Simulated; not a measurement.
# Slab bands of Cu(111)-(√3×√3)R30°-Te surface alloy

Wanted: the bands of Cu(111)-(√3×√3)R30°-Te surface alloy, and its levels against the vacuum.

Program: an electronic-structure code. Level of theory: plane-wave DFT, PBE, built-in PAW, in the first sound run; inputs show where later runs differ. Results are calculated unless marked as measured.

### 1. Starting point

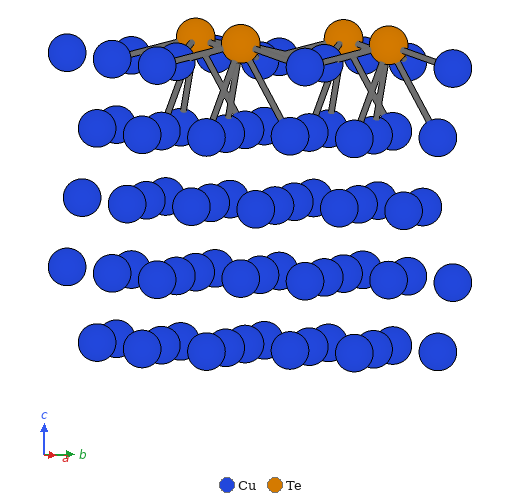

The starting structure, seen from the side, with the c axis up (copper blue, tellurium orange). 2×2×1 cells are drawn. Bonds to atoms that aren't drawn are left out. Some periodic images of atoms are drawn too.

The cell holds 15 atoms: 14 Cu and 1 Te. Its edges and angles: a = 4.421 Å, b = 4.421 Å, c = 26.937 Å, α = 90.0°, β = 90.0°, γ = 60.0°. Vacuum lies along c.

### 2. Relaxation

The structure is relaxed first, because levels and dipoles at a surface follow the positions of the outer atoms.

Input file input.yaml:

```yaml
crystal:
  lattice:
    - [4.4213289857, 0.0, 0.0]
    - [2.2106644929, 3.8289832201, 0.0]
    - [0.0, 0.0, 26.9369378871]
  atoms:
    - { symbol: Cu, position: [0.0, 0.33333333, 0.3341137006] }
    - { symbol: Cu, position: [0.33333333, 0.66666667, 0.3341137006] }
    - { symbol: Cu, position: [0.66666667, 0.0, 0.3341137006] }
    - { symbol: Cu, position: [0.0, 0.0, 0.4114882886] }
    - { symbol: Cu, position: [0.33333333, 0.33333333, 0.4114882886] }
    - { symbol: Cu, position: [0.66666667, 0.66666667, 0.4114882886] }
    - { symbol: Cu, position: [0.0, 0.66666667, 0.4888628766] }
    - { symbol: Cu, position: [0.33333333, 0.0, 0.4888628766] }
    - { symbol: Cu, position: [0.66666667, 0.33333333, 0.4888628766] }
    - { symbol: Cu, position: [0.0, 0.33333333, 0.5662374647] }
    - { symbol: Cu, position: [0.33333333, 0.66666667, 0.5662374647] }
    - { symbol: Cu, position: [0.66666667, 0.0, 0.5662374647] }
    - { symbol: Cu, position: [0.0, 0.0, 0.6436120527] }
    - { symbol: Cu, position: [0.33333333, 0.33333333, 0.6436120527] }
    - { symbol: Te, position: [0.66666667, 0.66666667, 0.6658862994] }
kpoints:
  mp_grid: { grid: [12, 12, 1] }
hamiltonian:
  xc: pbe
scf:
  occupations: { method: fermi_dirac, width: 0.1 }
  convergence: { dr2_threshold: 1.0e-08 }
efield:
  axis: 3
  dipole_correction: true
  ramp_position: 0.97
  ramp_width: 0.06
relax:
  f_tol: 0.01
  max_steps: 60
  constraints: [{ sites: [0, 1, 2, 3, 4, 5] }]
output:
  write_potential: true
  write_density: true
  volumetric_format: npy
```

Started as:

```sh
$ dft run input.yaml --threads 4 --pin off --max-ram 12288MiB --backend cpu --events-out ev --progress --plain --runs-dir out
```

Numbers of over 12 decimals in the logs are rounded to 6 here.

The program printed:

```text
Engine: dft, aarch64-unknown-linux-gnu
Pseudopotentials: kind: paw
Pseudopotential: Cu, paw, valence charge 19, recommended cutoff 420 eV (normal), Cu.paw
Pseudopotential: Te, paw, valence charge 16, recommended cutoff 420 eV (normal), Te.paw
Functional definition: PBE
  parameter kappa = 0.804
  parameter beta = 0.066725
  exchange = pbe_x(kappa = kappa, mu = beta*pi^2/3)
  correlation = pbe_c(beta = beta)
Crystal: 15 atoms, lattice volume = 456.021 Å³
Basis set: ecut = 420 eV, 8965 PW (Γ), exchange–correlation on 60×60×384 points (8 copies of the dense FFT grid, shifted against one another)
Bands: 170, of which v1, the nominal top of the filled ones, is band 141 counted from 1 (140 counted from 0)
Symmetry: 6 space group operations
Space group: P31m (ITA 157), of the structure as read, at distance tolerance 7.7e-5 Å
k-points: 19 of 144 (time reversal used)
Non-local potential: Cu, projectors of the file, l = 0: 3, l = 1: 2, l = 2: 3, l = 3: 1
Non-local potential: Te, projectors of the file, l = 0: 2, l = 1: 2, l = 2: 2, l = 3: 2
PAW form: soft (Blöchl's): semilocal exchange-correlation on the pseudo side does not see the compensation charge
PAW one-centre angular grid: Cu, 590 points (default); XC on 64 Gauss nodes
PAW one-centre angular grid: Te, 590 points (default); XC on 64 Gauss nodes
Initial density: superposition of atomic densities (neutral atoms: chi_scale 0, normalization atom), corrected by the library's trained network
Initial wavefunctions: pseudopotential atomic-orbital guess
Functional: x = pbe(κ = 0.804, μ = 0.219515), c = pbe(β = 0.066725)
SCF iter   1: F=—  HF=-99730.367483 eV  |F-HF|=—  |Δ(HF+E_count)|=         —  Δρ=2.51e-3  dr2=1.68e-1  ethr=1.77e-3  p=0.090 e·Å  D=3.59e-2 V/Å  ΔV_dip=-0.97 eV  dr2_dipole=4.13e-2  V_vac-E_F(+/−)=3.73/4.70 eV  ⟨swp⟩=6.8  Hψ=13156  notcnv=0  defer=243
efield: sawtooth ramp at fractional position 0.9700 (set: `efield.ramp_position`, or a place that a band, a saddle search or an elastic batch's reference lends), width 0.0600; the density the first Hamiltonian is built on has a dipole p = 0.090 e·Å; the dipole correction subtracts the counter field D = 3.59e-2 V/Å, which shifts the + side's vacuum level by -0.97 eV against the − side's; the planar-averaged density in the ramp window peaks in size at 3.0e-5 e/Å³
preconditioner: auto → LDOS  [metal: Δε(μ)=0.064 eV  Ē_g=8.503 eV  σ=0.100 eV  W_gap=0.16  n_scr=122 (ndim 8)  ℏωp=22.0 eV  f_vac=0.561  D(μ)=4.92/eV (n_scr^D=10)  β→1.0]
SCF iter   2: F=—  HF=-99730.394298 eV  |F-HF|=—  |Δ(HF+E_count)|=   2.68e-2  Δρ=5.27e-3  dr2=8.46e-2  ethr=5.97e-5  p=0.070 e·Å  D=2.78e-2 V/Å  ΔV_dip=-0.75 eV  dr2_dipole=2.35e-3  V_vac-E_F(+/−)=4.07/4.82 eV  ⟨swp⟩=2.3  Hψ=5959  notcnv=0  defer=313
SCF iter   3: F=—  HF=-99730.377758 eV  |F-HF|=—  |Δ(HF+E_count)|=   1.65e-2  Δρ=8.59e-4  dr2=4.03e-3  ethr=3.00e-5  p=0.071 e·Å  D=2.81e-2 V/Å  ΔV_dip=-0.76 eV  dr2_dipole=5.41e-4  V_vac-E_F(+/−)=4.05/4.80 eV  ⟨swp⟩=2.0  Hψ=4485  notcnv=0  defer=313
SCF iter   4: F=—  HF=-99730.377350 eV  |F-HF|=—  |Δ(HF+E_count)|=   4.08e-4  Δρ=7.27e-4  dr2=2.53e-3  ethr=1.43e-6  p=0.072 e·Å  D=2.85e-2 V/Å  ΔV_dip=-0.77 eV  dr2_dipole=3.64e-4  V_vac-E_F(+/−)=4.04/4.81 eV  ⟨swp⟩=2.8  Hψ=5116  notcnv=0  defer=313
SCF iter   5: F=—  HF=-99730.377178 eV  |F-HF|=—  |Δ(HF+E_count)|=   1.72e-4  Δρ=2.62e-4  dr2=2.06e-4  ethr=8.99e-7  p=0.071 e·Å  D=2.83e-2 V/Å  ΔV_dip=-0.76 eV  dr2_dipole=1.42e-5  V_vac-E_F(+/−)=4.06/4.82 eV  ⟨swp⟩=2.0  Hψ=4253  notcnv=0  defer=313
SCF iter   6: F=—  HF=-99730.377183 eV  |F-HF|=—  |Δ(HF+E_count)|=   4.93e-6  Δρ=5.93e-5  dr2=2.08e-5  ethr=7.29e-8  p=0.072 e·Å  D=2.84e-2 V/Å  ΔV_dip=-0.76 eV  dr2_dipole=9.51e-6  V_vac-E_F(+/−)=4.06/4.83 eV  ⟨swp⟩=2.1  Hψ=4992  notcnv=0  defer=313
SCF iter   7: F=—  HF=-99730.377825 eV  |F-HF|=—  |Δ(HF+E_count)|=   6.42e-4  Δρ=3.93e-5  dr2=7.33e-6  ethr=7.37e-9  p=0.072 e·Å  D=2.86e-2 V/Å  ΔV_dip=-0.77 eV  dr2_dipole=1.06e-6  V_vac-E_F(+/−)=4.06/4.83 eV  ⟨swp⟩=2.5  Hψ=4924  notcnv=0  defer=300
SCF iter   8: F=—  HF=-99730.377829 eV  |F-HF|=—  |Δ(HF+E_count)|=   3.64e-6  Δρ=2.30e-5  dr2=1.98e-6  ethr=2.60e-9  p=0.072 e·Å  D=2.87e-2 V/Å  ΔV_dip=-0.77 eV  dr2_dipole=2.03e-7  V_vac-E_F(+/−)=4.06/4.84 eV  ⟨swp⟩=2.1  Hψ=4356  notcnv=0  defer=300
SCF iter   9: F=—  HF=-99730.377828 eV  |F-HF|=—  |Δ(HF+E_count)|=   4.41e-7  Δρ=6.98e-6  dr2=1.63e-7  ethr=7.03e-10  p=0.073 e·Å  D=2.88e-2 V/Å  ΔV_dip=-0.78 eV  dr2_dipole=1.28e-8  V_vac-E_F(+/−)=4.06/4.84 eV  ⟨swp⟩=2.1  Hψ=4336  notcnv=0  defer=300
SCF iter  10: F=—  HF=-99730.377829 eV  |F-HF|=—  |Δ(HF+E_count)|=   5.87e-7  Δρ=3.28e-6  dr2=4.65e-8  ethr=5.80e-11  p=0.073 e·Å  D=2.88e-2 V/Å  ΔV_dip=-0.78 eV  dr2_dipole=2.55e-11  V_vac-E_F(+/−)=4.06/4.84 eV  ⟨swp⟩=3.2  Hψ=6525  notcnv=0  defer=300
SCF iter  11: F=—  HF=-99730.377829 eV  |F-HF|=—  |Δ(HF+E_count)|=   1.07e-7  Δρ=2.38e-6  dr2=2.12e-8  ethr=1.65e-11  p=0.073 e·Å  D=2.88e-2 V/Å  ΔV_dip=-0.78 eV  dr2_dipole=3.46e-10  V_vac-E_F(+/−)=4.06/4.84 eV  ⟨swp⟩=2.2  Hψ=4777  notcnv=0  defer=300
SCF iter  12: F=-99730.377829 eV  HF=-99730.377829 eV  |F-HF|=1.68e-8  |Δ(HF+E_count)|=   4.82e-8  Δρ=1.52e-6  dr2=9.18e-9  ethr=3.55e-12  p=0.073 e·Å  D=2.88e-2 V/Å  ΔV_dip=-0.78 eV  dr2_dipole=2.00e-10  V_vac-E_F(+/−)=4.06/4.84 eV  ⟨swp⟩=9.2  Hψ=20557  notcnv=0
SCF 1 converged in 12 iterations: F = -99730.377829 eV  dr2 = 9.18e-9
  greatest PAW one-centre occupation: 1.000 electrons in one spin orbital (limit 2), on the Cu atom at site 13 (counted from 0), in its partial waves of l = 0
relax step   1: F+E_penalty+E_count = -99730.37782891 eV  Δ(F+E_penalty+E_count) = +0.000e0 eV  max|allowed force component| = 1.158e0 eV/Å  Δτ_max = 0.0000 Å  (12 SCF iters, accepted)
Initial density: handed on by an earlier stage of this run
Initial wavefunctions: those handed on with the density
iter 1 solved again at ethr=4.96e-5 eV; its pass at ethr=3.10e-3 eV (dr2=1.40e-1 eV) is discarded
SCF iter   1: F=—  HF=-99730.592788 eV  |F-HF|=—  |Δ(HF+E_count)|=         —  Δρ=2.62e-3  dr2=2.37e-1  ethr=4.96e-5  p=0.073 e·Å  D=2.88e-2 V/Å  ΔV_dip=-0.78 eV  dr2_dipole=1.13e-1  V_vac-E_F(+/−)=4.10/4.88 eV  ⟨swp⟩=1.9  Hψ=12478  notcnv=0  defer=309
[...]
relax step   4: F+E_penalty+E_count = -99730.70443330 eV  Δ(F+E_penalty+E_count) = -1.252e-2 eV  max|allowed force component| = 4.628e-2 eV/Å  Δτ_max = 0.1254 Å  (12 SCF iters, accepted)
SCF iter   1: F=—  HF=-99730.704356 eV  |F-HF|=—  |Δ(HF+E_count)|=         —  Δρ=3.28e-4  dr2=2.98e-3  ethr=2.28e-6  p=0.029 e·Å  D=1.15e-2 V/Å  ΔV_dip=-0.31 eV  dr2_dipole=1.55e-3  V_vac-E_F(+/−)=4.53/4.84 eV  ⟨swp⟩=2.9  Hψ=5803  notcnv=0  defer=323
efield: sawtooth ramp at fractional position 0.9700 (set: `efield.ramp_position`, or a place that a band, a saddle search or an elastic batch's reference lends), width 0.0600; the density the first Hamiltonian is built on has a dipole p = 0.029 e·Å; the dipole correction subtracts the counter field D = 1.15e-2 V/Å, which shifts the + side's vacuum level by -0.31 eV against the − side's; the planar-averaged density in the ramp window peaks in size at 2.6e-5 e/Å³
preconditioner: auto → LDOS  [metal: Δε(μ)=0.067 eV  Ē_g=8.517 eV  σ=0.100 eV  W_gap=0.17  n_scr=122 (ndim 8)  ℏωp=22.0 eV  f_vac=0.549  D(μ)=5.00/eV (n_scr^D=12)  β→1.0]
SCF iter   2: F=—  HF=-99730.704207 eV  |F-HF|=—  |Δ(HF+E_count)|=   1.49e-4  Δρ=1.42e-4  dr2=1.05e-4  ethr=1.06e-6  p=0.031 e·Å  D=1.21e-2 V/Å  ΔV_dip=-0.33 eV  dr2_dipole=5.34e-6  V_vac-E_F(+/−)=4.51/4.84 eV  ⟨swp⟩=1.1  Hψ=3726  notcnv=0  defer=323
SCF iter   3: F=—  HF=-99730.704250 eV  |F-HF|=—  |Δ(HF+E_count)|=   4.25e-5  Δρ=2.49e-4  dr2=1.79e-4  ethr=3.72e-8  p=0.030 e·Å  D=1.21e-2 V/Å  ΔV_dip=-0.33 eV  dr2_dipole=9.74e-8  V_vac-E_F(+/−)=4.52/4.84 eV  ⟨swp⟩=2.9  Hψ=6808  notcnv=0  defer=323
SCF iter   4: F=—  HF=-99730.704205 eV  |F-HF|=—  |Δ(HF+E_count)|=   4.51e-5  Δρ=8.36e-5  dr2=2.38e-5  ethr=3.72e-8  p=0.030 e·Å  D=1.21e-2 V/Å  ΔV_dip=-0.33 eV  dr2_dipole=2.78e-6  V_vac-E_F(+/−)=4.51/4.84 eV  ⟨swp⟩=2.1  Hψ=5436  notcnv=0  defer=323
SCF iter   5: F=—  HF=-99730.704815 eV  |F-HF|=—  |Δ(HF+E_count)|=   6.10e-4  Δρ=1.36e-5  dr2=7.66e-7  ethr=8.43e-9  p=0.030 e·Å  D=1.21e-2 V/Å  ΔV_dip=-0.33 eV  dr2_dipole=8.45e-8  V_vac-E_F(+/−)=4.51/4.84 eV  ⟨swp⟩=2.0  Hψ=4329  notcnv=0  defer=323
SCF iter   6: F=—  HF=-99730.704815 eV  |F-HF|=—  |Δ(HF+E_count)|=   1.75e-9  Δρ=8.58e-6  dr2=2.28e-7  ethr=2.72e-10  p=0.030 e·Å  D=1.21e-2 V/Å  ΔV_dip=-0.33 eV  dr2_dipole=6.86e-9  V_vac-E_F(+/−)=4.51/4.84 eV  ⟨swp⟩=3.4  Hψ=6748  notcnv=0  defer=323
SCF iter   7: F=—  HF=-99730.704815 eV  |F-HF|=—  |Δ(HF+E_count)|=   2.94e-8  Δρ=2.44e-6  dr2=2.70e-8  ethr=8.08e-11  p=0.030 e·Å  D=1.21e-2 V/Å  ΔV_dip=-0.33 eV  dr2_dipole=2.90e-9  V_vac-E_F(+/−)=4.51/4.84 eV  ⟨swp⟩=2.0  Hψ=4187  notcnv=0  defer=323
SCF iter   8: F=-99730.704815 eV  HF=-99730.704815 eV  |F-HF|=1.76e-8  |Δ(HF+E_count)|=   3.04e-8  Δρ=1.42e-6  dr2=9.21e-9  ethr=3.55e-12  p=0.030 e·Å  D=1.21e-2 V/Å  ΔV_dip=-0.33 eV  dr2_dipole=7.65e-10  V_vac-E_F(+/−)=4.51/4.84 eV  ⟨swp⟩=9.2  Hψ=21426  notcnv=0
SCF 5 converged in 8 iterations: F = -99730.704815 eV  dr2 = 9.21e-9
relax step   5: F+E_penalty+E_count = -99730.70481464 eV  Δ(F+E_penalty+E_count) = -3.813e-4 eV  max|allowed force component| = 1.906e-3 eV/Å  Δτ_max = 0.0121 Å  (8 SCF iters, accepted)
NSCF: frozen V_eff on 19 k-points
the band table was solved once a step of the walk had ended and its energy, with any forces and stress, was formed, with the checks that follow a solve (15617 applications of the Hamiltonian). They found nothing against the state; the energy, forces and stress were not computed again (output.eigenvalues in the input reference)
WARN: The output density's exchange-correlation potential varies sharply where the density is thin. Do not read a vacuum level from v_tot or v_xc, or from such a field of the output density. On a cell that repeats whose density bears no net charge and no dipole along the vacuum's axis use v_es (v_loc + v_h of the components); under efield.dipole_correction with no amplitude use v_es + v_field, which holds any externa [...]
SCF converged after 8 iterations
Free energy (F): -99730.704815 eV
Harris-Foulkes:  -99730.704815 eV  (|F-HF|=1.76e-8)
Internal energy: -99730.538479 eV  (E = F + TS)
E sigma→0 (E₀):  -99730.621647 eV
Entropy (-TS):   -0.166336 eV (-11.089 meV/atom)
Fermi energy:    4.136859 eV
Dipole field:    D = 0.012076 V/Å  (p = 0.030434 e·Å, saw-weighted, corrected)
Work function:   Φ+ = 4.5148 eV   Φ− = 4.8401 eV
Levels:          The Fermi level and band energies are counted from a zero that moves with the ramp; work functions are not
--- Per-component energies (eV) ---
  E_band       = -8708.531435
  E_kinetic    = 4376.401772
  E_local      = -763546.811671  (includes V_loc(G=0)·N_el)
  E_nonlocal   = 5165.375337
  E_hartree    = 376873.000877
  E_xc         = -1371.659830
  E_vxc        = -1713.313796  (∫ρ·V_xc dr)
  E_paw        = -27959.612183  (= ΣΔE_a)
  E_vpaw       = -6737.138180  (= ΣTr[D̂ρ^β])
  E_aug_tail   = 0.003718  (compensation charges beyond the density's cutoff)
  E_efield     = 0.000184  (sawtooth field / dipole correction)
  E_vefield    = 0.924424  (∫n·V_field dr)
  E_ewald      = 306732.763318
  E_smearing   = -0.166336  (= −TS)
  E_closure    = 0.000000  (closes the sum)
  Σ components = -99730.704815   (vs F -99730.704815, Δ=0.00e0)
--- Forces (eV/Å), atoms counted from 1 ---
  atom   1  Cu     0.00539107    -0.00933760    -0.01244466
  atom   2  Cu    -0.01078214     0.00000000    -0.01244466
  atom   3  Cu     0.00539107     0.00933760    -0.01244466
  atom   4  Cu    -0.00000000    -0.00000000     0.03086305
  atom   5  Cu     0.00000000     0.00000000     0.03086305
  atom   6  Cu    -0.00000000     0.00000000    -0.02435076
  atom   7  Cu    -0.00101164     0.00000000     0.00015502
  atom   8  Cu     0.00050582    -0.00087610     0.00015502
  atom   9  Cu     0.00050582     0.00087610     0.00015502
  atom  10  Cu     0.00095319    -0.00165098     0.00021043
  atom  11  Cu    -0.00190639     0.00000000     0.00021043
  atom  12  Cu     0.00095319     0.00165098     0.00021043
  atom  13  Cu    -0.00000000    -0.00000000    -0.00055149
  atom  14  Cu     0.00000000     0.00000000    -0.00055149
  atom  15  Te    -0.00000000    -0.00000000     0.00003113
  max |Σ_I F_I| component: 6.59e-5 eV/Å
--- Band table (eV; the first three rows and the last of 19) ---
  k-point 0: bands = [... 137 lower, 4.1853, 4.2470, 4.2470, 5.3743, 6.9199, 6.9199, 7.5455, 7.5455, ... 25 higher]
  k-point 1: bands = [... 137 lower, 3.7779, 4.0912, 4.3044, 5.7645, 6.1548, 6.5855, 6.7934, 6.9185, ... 25 higher]
  k-point 2: bands = [... 137 lower, 3.7381, 3.8410, 4.5768, 4.9699, 5.4715, 5.9052, 6.0908, 6.4762, ... 25 higher]
  k-point 18: bands = [... 137 lower, 2.5839, 2.5920, 2.5920, 2.6913, 3.6763, 3.6763, 4.0676, 5.5573, ... 25 higher]
--- Relaxed structure (5 steps of the walk, 5 accepted, 0 SCFs on fresh bases) ---
  F+E_penalty+E_count = -99730.70481464 eV   max|allowed force component| = 1.906e-3 eV/Å
  atoms:
    - { symbol: Cu, position: [1.6666666935449825e-9, 0.333333, 0.3341137006] }
    - { symbol: Cu, position: [0.333333, 0.666667, 0.3341137006] }
    - { symbol: Cu, position: [0.666667, 1.6666666738076843e-9, 0.3341137006] }
    - { symbol: Cu, position: [0.0, 0.0, 0.4114882886] }
    - { symbol: Cu, position: [0.333333, 0.333333, 0.4114882886] }
    - { symbol: Cu, position: [0.666667, 0.666667, 0.4114882886] }
    - { symbol: Cu, position: [-0.00149236, 0.666667, 0.489191] }
    - { symbol: Cu, position: [0.334826, -0.00149236, 0.489191] }
    - { symbol: Cu, position: [0.666667, 0.334826, 0.489191] }
    - { symbol: Cu, position: [-0.00102017, 0.334354, 0.566841] }
    - { symbol: Cu, position: [0.334354, 0.666667, 0.566841] }
    - { symbol: Cu, position: [0.666667, -0.00102017, 0.566841] }
    - { symbol: Cu, position: [5.837737453555722e-19, 1.8264890661147546e-19, 0.645015] }
    - { symbol: Cu, position: [0.333333, 0.333333, 0.645015] }
    - { symbol: Te, position: [0.666667, 0.666667, 0.684729] }
```

Run time: 4.8 min. Hardware: 4 threads of Arm Neoverse V1, shared host; peak memory 2.3 GiB.

The steps of the relaxation:

```
step  energy less that of the first step (eV)  largest force component (eV/Å)
   1                                   0.0000                          1.1583
   2                                  -0.2067                          0.8092
   3                                  -0.3141                          0.1758
   4                                  -0.3266                          0.0463
   5                                  -0.3270                          0.0019
```

Forces are held to the 6 operations that the run works with; a distortion that breaks them can't arise in this run.

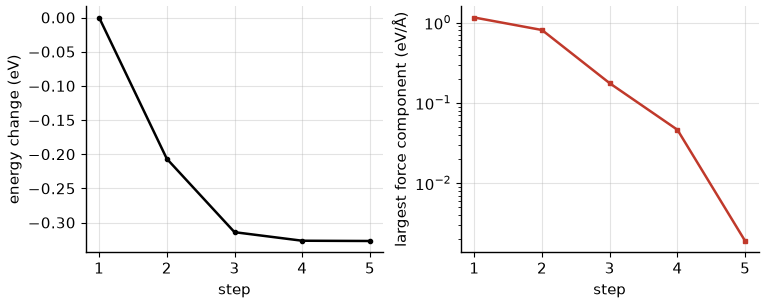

Energy and largest force along the relaxation.

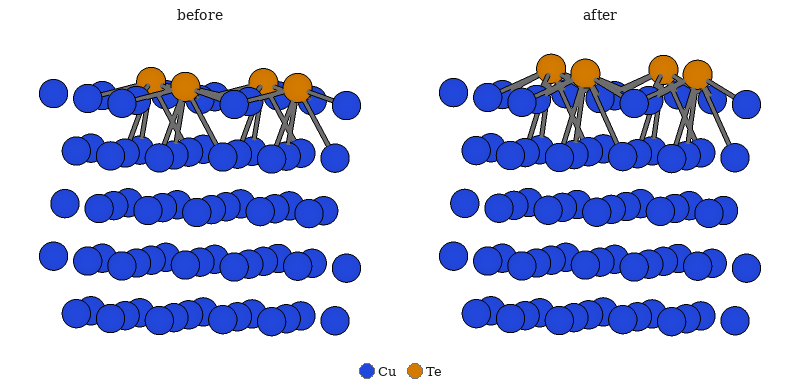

The structure before and after the relaxation, drawn at the same scale. Bonds to atoms that aren't drawn are left out.

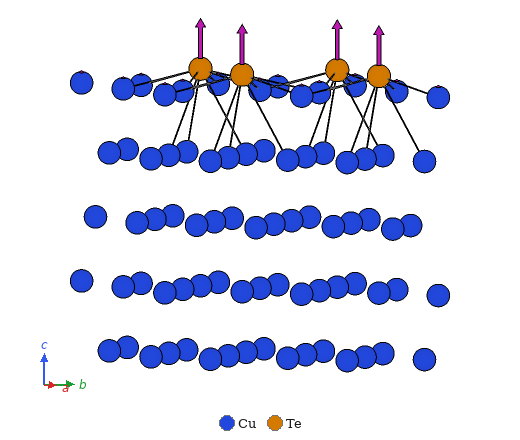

Displacements in the relaxation, exaggerated; the longest in the cell stands for 0.51 Å. Bonds to atoms that aren't drawn are left out. 2×2×1 cells are drawn. Some periodic images of atoms are drawn too.

The atoms that moved most (Å):

```csv
atom,dx,dy,dz,length
Te15,0.000,0.000,0.508,0.508
Cu14,0.000,0.000,0.038,0.038
Cu13,0.000,0.000,0.038,0.038
Cu10,-0.002,0.004,0.016,0.017
Cu11,0.005,0.000,0.016,0.017
Cu12,-0.002,-0.004,0.016,0.017
Cu7,-0.007,0.000,0.009,0.011
Cu8,0.003,-0.006,0.009,0.011
```

This step gave:

| Quantity | Value |
| --- | --- |
| energy at zero smearing | -99730.6216 eV |
| work function, upper face | 4.515 eV |
| work function, lower face | 4.840 eV |
| dipole along the normal | 0.03043 e·Å |
| step between the vacuum levels | -0.3253 eV |

The relaxation took 5 steps and lowered the energy by 0.33 eV; the largest force on the free atoms ends at 0.0019 eV/Å.

The work function of the upper face is 4.51 eV.

(Continued in part 2 of 3.)

[Logs are printed without paths, hosts, clocks, repeated set-up lines and the standing remarks that a program may print on its own settings, such as how far it seeks lower states.]

[Hosts, paths, dates, database ids (printed as entryN), source tags and the programs' standing remarks are cut or masked in the printed files.]

[Maps of the electrostatic potential energy from the program leave out the sawtooth potential of an applied field or a dipole correction, so their vacuum need not be flat; planar profiles and work functions include it.]
